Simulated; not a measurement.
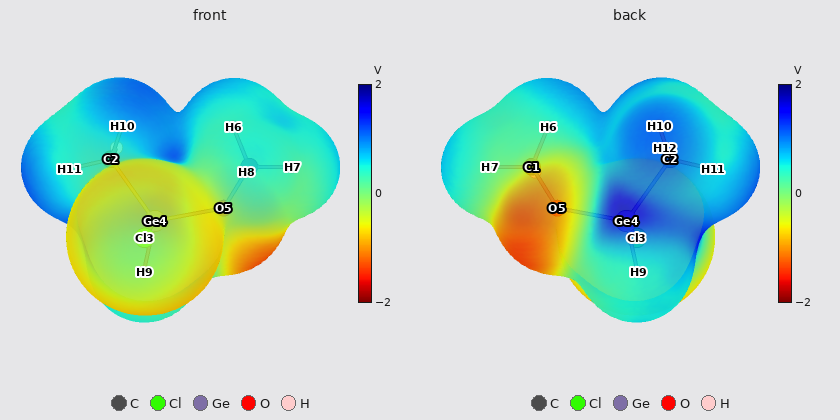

Figure 1: C2H7ClGeO. The molecular electrostatic potential painted on the density surface at 0.002 e/bohr³, seen from the front and from behind; the colour scale runs from red (negative) to blue (positive).

Geometry: PBE-D3(BJ)/def2-SVP.

Level of theory: isolated molecule in a Gaussian basis; Kohn-Sham density functional theory, functional PBE0.

Input

```
crystal:
  periodic: [false, false, false]
  atoms:
    - symbol: C
      position_ang: [-1.226816, -0.567945, -1.222056]
    - symbol: C
      position_ang: [0.466112, -0.409815, 1.943559]
    - symbol: Cl
      position_ang: [1.901391, -2.232945, -0.454947]
    - symbol: Ge
      position_ang: [0.115824, -1.945058, 0.787663]
    - symbol: O
      position_ang: [-1.270516, -1.651796, -0.310743]
    - symbol: H
      position_ang: [-1.200916, 0.424629, -0.711644]
    - symbol: H
      position_ang: [-2.146009, -0.603305, -1.842780]
    - symbol: H
      position_ang: [-0.347154, -0.626018, -1.903333]
    - symbol: H
      position_ang: [-0.231764, -3.278207, 1.484281]
    - symbol: H
      position_ang: [0.725903, 0.471657, 1.327152]
    - symbol: H
      position_ang: [1.315440, -0.636991, 2.616058]
    - symbol: H
      position_ang: [-0.433255, -0.184671, 2.549408]
basis:
  gaussian: {orbitals: def2-SVPD}
total_charge: 0
hamiltonian: {xc: pbe0}
output: {forces: true, orbitals: {seedname: orbitals}}
```

Command:

```sh
dft run input.yaml --threads 2 --pin off --max-ram 4350MiB --events-out events.jsonl --progress --plain --runs-dir runs
```

> Which sites attract a positive test charge, and which a negative one?

A positive charge is drawn to the negative regions and a negative charge to the positive ones. The most negative region (about −1.4 V, or −32 kcal/mol for a unit charge) lies over O5, the most positive (about +1.5 V, or +35 kcal/mol for a unit charge) over Ge4. O5 is a likely acceptor of a hydrogen bond.

> How polar is the molecule by this calculation?

Its dipole moment is 2.47 D.

Time and hardware: the run behind this (12 atoms in its input) needed 11 s (wall time) on 2 threads of Intel Xeon at 2.7 GHz. The host was shared, so the time is rough. The program was a development build.
